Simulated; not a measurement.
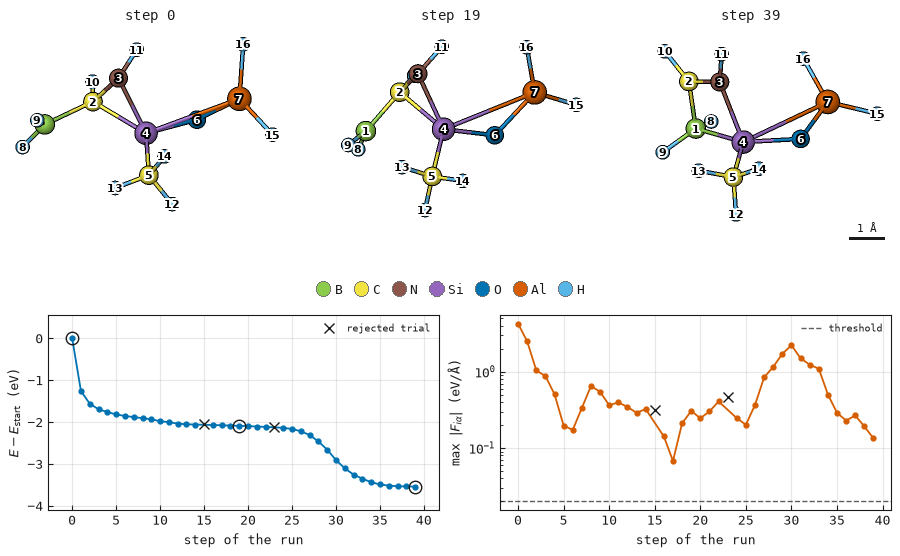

Frames of a relaxation of C₂H₉AlBNOSi, marked on the history of the run. A ball-and-stick model, seen at a tilt.

The run prepares the start of a later molecular dynamics calculation, from a guessed geometry.

Computed with an electronic-structure code, UKS PBE0-D4/STO-3G.

Input file:
```yaml
crystal:
  periodic: [false, false, false]
  atoms:
    - { symbol: B, position_ang: [0.5659, -2.6271, -0.6432] }
    - { symbol: C, position_ang: [-0.5986, -1.6472, -0.0213] }
    - { symbol: "N", position_ang: [-0.1185, -0.9068, 1.0836] }
    - { symbol: Si, position_ang: [-0.3157, 0.1453, -0.3986] }
    - { symbol: C, position_ang: [1.2334, 0.8576, -1.0008] }
    - { symbol: O, position_ang: [-1.7418, 1.1849, -0.1349] }
    - { symbol: Al, position_ang: [-1.1776, 2.4561, 1.0731] }
    - { symbol: H, position_ang: [0.2991, -3.2173, -1.6119] }
    - { symbol: H, position_ang: [1.6145, -2.5939, -0.1635] }
    - { symbol: H, position_ang: [-1.6218, -2.0344, 0.1598] }
    - { symbol: H, position_ang: [-0.8856, -0.7265, 1.7795] }
    - { symbol: H, position_ang: [1.0478, 1.6445, -1.7367] }
    - { symbol: H, position_ang: [1.8166, 0.0932, -1.4354] }
    - { symbol: H, position_ang: [1.736, 1.3402, -0.1088] }
    - { symbol: H, position_ang: [-0.5252, 3.7843, 0.5486] }
    - { symbol: H, position_ang: [-1.3513, 2.2244, 2.6546] }
magnetization:
  spin_polarized: true
basis:
  gaussian: { orbitals: STO-3G }
hamiltonian:
  xc: pbe0
  dispersion: d4
relax:
  f_tol: 0.02
  max_steps: 40
```

Command:
```bash
dft run input.yaml --threads 1 --pin off --max-ram 2048MiB --backend cpu --events-out ev --progress --plain --runs-dir out
```

> Describe the path.

The relaxation stopped without meeting its thresholds, so the last structure isn't shown to be converged. It used up its limit of 40 steps. The energy falls by 3.538 eV in 37 accepted moves (39 points after the start). The largest force component goes from 4.3 to 0.13 eV/Å. The line search rejected the trial steps at points 15, 23 of the run, counted from 0. The largest move after the best rigid fit is that of H8, 2.93 Å. Largest moves by element: H 2.93 Å, B 1.73 Å, O 1.42 Å, Al 1.05 Å, C 0.88 Å, Si 0.61 Å. Some distances before and after: B1–Si4 2.919 → 1.986 Å, C2–Si4 1.853 → 2.403 Å, O6–Al7 1.842 → 1.687 Å, Si4–O6 1.784 → 1.661 Å. New bonds form, among them: B1–Si4 (2.92 → 1.99 Å). Bond angles that change, for instance: Si4–N3–H11 111.1° → 144.6°, C2–N3–Si4 68.4° → 94.6°, Si4–O6–Al7 104.7° → 124.3°. Among other motions, torsion angles change about Si4–C5 by about 30°. From step 0 to 19: H15 moves most (2.30 Å), energy −2.087 eV. From step 19 to 39: H10 moves most (1.96 Å), energy −1.451 eV.

```json
{"step": "0", "E − E(0), eV": "0.0000", "largest force component, eV/Å": "4.2606", "note": ""}
{"step": "1", "E − E(0), eV": "-1.2569", "largest force component, eV/Å": "2.4946", "note": ""}
{"step": "2", "E − E(0), eV": "-1.5582", "largest force component, eV/Å": "1.0397", "note": ""}
{"step": "3", "E − E(0), eV": "-1.6917", "largest force component, eV/Å": "0.8777", "note": ""}
{"step": "4", "E − E(0), eV": "-1.7561", "largest force component, eV/Å": "0.5069", "note": ""}
{"step": "5", "E − E(0), eV": "-1.8146", "largest force component, eV/Å": "0.1970", "note": ""}
{"step": "6", "E − E(0), eV": "-1.8505", "largest force component, eV/Å": "0.1726", "note": ""}
{"step": "7", "E − E(0), eV": "-1.8778", "largest force component, eV/Å": "0.3358", "note": ""}
{"step": "8", "E − E(0), eV": "-1.9030", "largest force component, eV/Å": "0.6482", "note": ""}
{"step": "9", "E − E(0), eV": "-1.9303", "largest force component, eV/Å": "0.5456", "note": ""}
{"step": "10", "E − E(0), eV": "-1.9754", "largest force component, eV/Å": "0.3633", "note": ""}
{"step": "12", "E − E(0), eV": "-2.0323", "largest force component, eV/Å": "0.3455", "note": ""}
{"step": "13", "E − E(0), eV": "-2.0503", "largest force component, eV/Å": "0.2894", "note": ""}
{"step": "15", "E − E(0), eV": "-2.0537", "largest force component, eV/Å": "0.3121", "note": "rejected"}
{"step": "16", "E − E(0), eV": "-2.0675", "largest force component, eV/Å": "0.1418", "note": ""}
{"step": "18", "E − E(0), eV": "-2.0813", "largest force component, eV/Å": "0.2111", "note": ""}
{"step": "19", "E − E(0), eV": "-2.0867", "largest force component, eV/Å": "0.3059", "note": ""}
{"step": "21", "E − E(0), eV": "-2.1028", "largest force component, eV/Å": "0.3013", "note": ""}
{"step": "22", "E − E(0), eV": "-2.1123", "largest force component, eV/Å": "0.4078", "note": ""}
{"step": "24", "E − E(0), eV": "-2.1336", "largest force component, eV/Å": "0.2466", "note": ""}
{"step": "25", "E − E(0), eV": "-2.1610", "largest force component, eV/Å": "0.2019", "note": ""}
{"step": "27", "E − E(0), eV": "-2.3054", "largest force component, eV/Å": "0.8413", "note": ""}
{"step": "28", "E − E(0), eV": "-2.4589", "largest force component, eV/Å": "1.1578", "note": ""}
{"step": "30", "E − E(0), eV": "-2.9032", "largest force component, eV/Å": "2.2172", "note": ""}
{"step": "31", "E − E(0), eV": "-3.1013", "largest force component, eV/Å": "1.4999", "note": ""}
{"step": "33", "E − E(0), eV": "-3.3474", "largest force component, eV/Å": "1.0945", "note": ""}
{"step": "34", "E − E(0), eV": "-3.4336", "largest force component, eV/Å": "0.5024", "note": ""}
{"step": "36", "E − E(0), eV": "-3.5151", "largest force component, eV/Å": "0.2290", "note": ""}
{"step": "37", "E − E(0), eV": "-3.5273", "largest force component, eV/Å": "0.2675", "note": ""}
{"step": "39", "E − E(0), eV": "-3.5378", "largest force component, eV/Å": "0.1340", "note": ""}
```

Limits of the set-up: STO-3G is a minimal basis, so the numbers are rough.

Time and hardware: the PBE0-D4/STO-3G relaxation behind this (16 atoms in its input) lasted 5.4 min of wall time on one thread of Arm Neoverse V2, with a peak memory of 0.25 GiB. The host was shared, so the time is rough. The program was a development build.
